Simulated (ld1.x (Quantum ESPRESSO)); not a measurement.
**A PAW potential for Ti, from input to tests**

Do these settings give a usable potential? It is generated, then checked for transferability, scattering, ghosts and hardness.

Method: ld1.x (Quantum ESPRESSO) 7.5, PBE, scalar-relativistic.

## 1. The design

Typed settings, in words:

```
element                 : titanium (Ti, Z = 22)
type                    : PAW
frozen core             : [Ar]
valence charge          : 4
reference configuration : 3d2 4s1.75 4p0 (charge +0.25)
partial waves           : 4s (bound): rcut 3.25, rcutus 3.60 bohr; 4s channel at -0.1 Ry: rcut 3.25, rcutus 3.60 bohr; 4p (bound, empty): rcut 1.80, rcutus 2.50 bohr; 4p channel at 0.3 Ry: rcut 1.80, rcutus 2.50 bohr; 3d (bound): rcut 2.35, rcutus 2.50 bohr; 3d channel at 2.5 Ry: rcut 2.35, rcutus 2.50 bohr
local potential         : all-electron potential smoothed inside 1.90 bohr (lloc = -1)
core correction         : Bessel-smoothed model core inside 2.60 bohr
augmentation charge     : PSQ, inside the norm-conserving radii
```

## 2. The generation run

File Ti.in:

```
 &input
   title='Ti', zed=22., rel=1, dft='PBE', iswitch=3,
   config='[Ar] 3d2 4s1.75 4p0',
   nld=3, rlderiv=3.90, eminld=-2.0, emaxld=5.0, deld=0.02
 /
 &inputp
   pseudotype=3, lpaw=.true., tm=.true., lloc=-1, rcloc=1.90,
   nlcc=.true., new_core_ps=.true., rcore=2.60,
   which_augfun='PSQ', rmatch_augfun_nc=.true.,
   file_pseudopw='Ti.UPF', file_wfcaegen='ae.wfc', file_wfcncgen='nc.wfc', file_beta='beta', file_chi='chi', file_wfcusgen='us.wfc'
 /
6
4S  1  0   1.75   0.00  3.25  3.60  0.0
4S  1  0   0.00  -0.10  3.25  3.60  0.0
4P  2  1   0.00   0.00  1.80  2.50  0.0
4P  2  1   0.00   0.30  1.80  2.50  0.0
3D  3  2   2.00   0.00  2.35  2.50  0.0
3D  3  2   0.00   2.50  2.35  2.50  0.0
 &test
   configts(1)='3d2 4s1.75 4p0'
 /
```

Started as:

```
$ ld1.x < Ti.in > Ti.out
```

The output, Ti.out (without the banner and most projector matrices):

```text
     Program LD1 v.7.5
     --------------------------- All-electron run ----------------------------

     Ti
     scalar relativistic calculation

     atomic number is 22.00
     dft =PBE   lsd =0 sic =0 latt =0  beta=0.20 tr2=1.0E-14
     Exchange-correlation= PBE
                           (   1   4   3   4   0   0   0)
     mesh =1177 r(mesh) = 100.37945 a.u. xmin = -7.00 dx = 0.01250
     1 Ry =  13.60569312 eV, c = 137.03599908

     n l     nl                  e(Ry)          e(Ha)          e(eV)
     1 0     1S 1( 2.00)      -357.9811      -178.9906     -4870.5816
     2 0     2S 1( 2.00)       -39.5866       -19.7933      -538.6037
     2 1     2P 1( 6.00)       -32.7752       -16.3876      -445.9290
     3 0     3S 1( 2.00)        -4.7270        -2.3635       -64.3147
     3 1     3P 1( 6.00)        -2.9800        -1.4900       -40.5450
     3 2     3D 1( 2.00)        -0.4343        -0.2172        -5.9094
     4 0     4S 1( 1.75)        -0.4311        -0.2156        -5.8655
     4 1     4P 1( 0.00)        -0.1959        -0.0979        -2.6649

     final scf error:  1.1E-15 reached in  24 iterations

     Etot =   -1707.036303 Ry,    -853.518152 Ha,  -23225.412089 eV

     Ekin =    1721.412284 Ry,     860.706142 Ha,   23421.007272 eV
     Encl =   -4055.699482 Ry,   -2027.849741 Ha,  -55180.602557 eV
     Eh   =     711.016684 Ry,     355.508342 Ha,    9673.874802 eV
     Exc  =     -83.765788 Ry,     -41.882894 Ha,   -1139.691605 eV

     normalization and overlap integrals

     s(1S/1S) =  1.000000  <r> =   0.0696  <r2> =    0.0065  r(max) =   0.0455
     s(2S/2S) =  1.000000  <r> =   0.3249  <r2> =    0.1249  r(max) =   0.2682
     s(2P/2P) =  1.000000  <r> =   0.2899  <r2> =    0.1037  r(max) =   0.2196
     s(3S/3S) =  1.000000  <r> =   1.0071  <r2> =    1.1702  r(max) =   0.8685
     s(3P/3P) =  1.000000  <r> =   1.0861  <r2> =    1.3908  r(max) =   0.9016
     s(3D/3D) =  1.000000  <r> =   1.5914  <r2> =    3.4203  r(max) =   0.9841
     s(4S/4S) =  1.000000  <r> =   3.4210  <r2> =   13.4400  r(max) =   2.8834
     s(4P/4P) =  1.000000  <r> =   4.5304  <r2> =   23.8927  r(max) =   3.6563

     ------------------------ End of All-electron run ------------------------

     --------------------- Generating PAW atomic setup --------------------

      Generating local potential from pseudized AE potential:
      Matching radius rcloc =   1.9000

      Local pseudo, rcloc= 1.885 Estimated cut-off energy=     6.88 Ry

      Computing core charge for nlcc:

       r > 2.61 : true rho core
      Core charge pseudized with two Bessel functions
      Integrated core pseudo-charge :   1.81
      Wfc-us  4S rcutus= 3.611  Estimated cut-off energy=     3.66 Ry
      Wfc-us  4S rcutus= 3.611  Estimated cut-off energy=     4.58 Ry
      Wfc-us  4P rcutus= 2.482  Estimated cut-off energy=    11.19 Ry
      Wfc-us  4P rcutus= 2.482  Estimated cut-off energy=    11.72 Ry
      Wfc-us  3D rcutus= 2.482  Estimated cut-off energy=    18.94 Ry
      Wfc-us  3D rcutus= 2.482  Estimated cut-off energy=    18.72 Ry

     Required augmentation: PSQ   radius:    3.600000

     Q pseudized with Bessel functions
     Expected ecutrho=     100.6953 due to l1=  1   l2=  2

     Estimated PAW energy =  -87.002877 Ryd

     The PAW screened D coefficients
     1.22194     0.93750     0.00000     0.00000     0.00000     0.00000
     0.93750     0.72208     0.00000     0.00000     0.00000     0.00000
     0.00000     0.00000     0.06795     0.13082     0.00000     0.00000
     0.00000     0.00000     0.13082     0.24734     0.00000     0.00000
     0.00000     0.00000     0.00000     0.00000    -0.64374     0.13227
     0.00000     0.00000     0.00000     0.00000     0.13227     0.39878

     The PAW descreened D coefficients (US)
     0.30474     0.19126     0.00000     0.00000     0.00000     0.00000
     0.19126     0.12302     0.00000     0.00000     0.00000     0.00000
     0.00000     0.00000     0.25688     0.42377     0.00000     0.00000
     0.00000     0.00000     0.42377     0.69879     0.00000     0.00000
     0.00000     0.00000     0.00000     0.00000     2.88075     1.76138
     0.00000     0.00000     0.00000     0.00000     1.76138     1.08761

     ------------------- End of pseudopotential generation -------------------

     [... the all-electron block is printed once more ...]


     Computing logarithmic derivative in   3.91661
     Computing logarithmic derivative in   3.91661
     Computing the partial wave expansion
     R is outside the sphere for l=    0 j= 0.00
     R is outside the sphere for l=    0 j= 0.00
     R is outside the sphere for l=    1 j= 0.00
     R is outside the sphere for l=    1 j= 0.00
     R is outside the sphere for l=    2 j= 0.00
     R is outside the sphere for l=    2 j= 0.00

     ---------------------- Testing the pseudopotential ----------------------

     Ti
     scalar relativistic calculation

     atomic number is 22.00   valence charge is  4.00
     dft = SLA  PW   PBX  PBC   lsd =0 sic =0 latt =0  beta=0.20 tr2=1.0E-14
     mesh =1177 r(mesh) = 100.37945 xmin = -7.00 dx = 0.01250

     n l     nl             e AE (Ry)        e PS (Ry)    De AE-PS (Ry)
     3 2     3D   1( 2.00)       -0.43433       -0.43434        0.00000
     1 0     4S   1( 1.75)       -0.43110       -0.43110        0.00000
     2 1     4P   1( 0.00)       -0.19587       -0.19587       -0.00000

     eps = 3.2E-15  iter =  3

     Etot =   -1707.036303 Ry,    -853.518152 Ha,  -23225.412089 eV
     Etotps =   -87.002878 Ry,     -43.501439 Ha,   -1183.734456 eV

     Ekin =      18.008933 Ry,       9.004467 Ha,     245.024020 eV
     Encl =     -26.710551 Ry,     -13.355276 Ha,    -363.415566 eV
     Ehrt =       5.464527 Ry,       2.732264 Ha,      74.348679 eV
     Ecxc =     -83.765787 Ry,     -41.882893 Ha,   -1139.691589 eV
     (Ecc =      -1.190942 Ry,      -0.595471 Ha,     -16.203587 eV)

     ---------------------- End of pseudopotential test ----------------------
```

It took 1.4 s on 1 thread of Neoverse-V2, shared host. This counts the later configuration tests of the new file too.

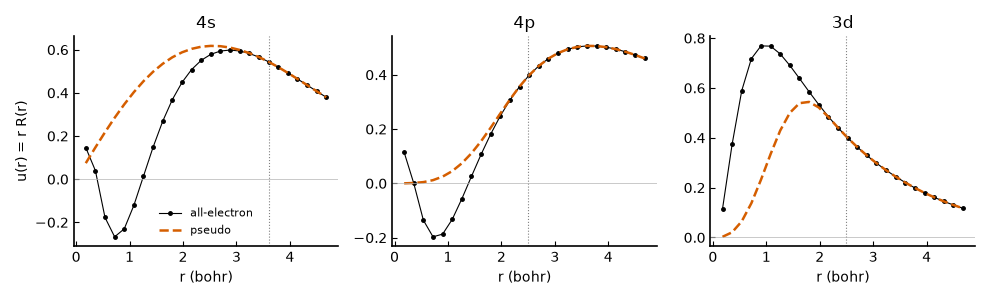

All-electron and pseudo partial waves (4s, 4p, 3d), with the matching radii dotted. The curves join 26 sampled radii, too few to resolve the innermost nodes.

[end of part 1 of 2]
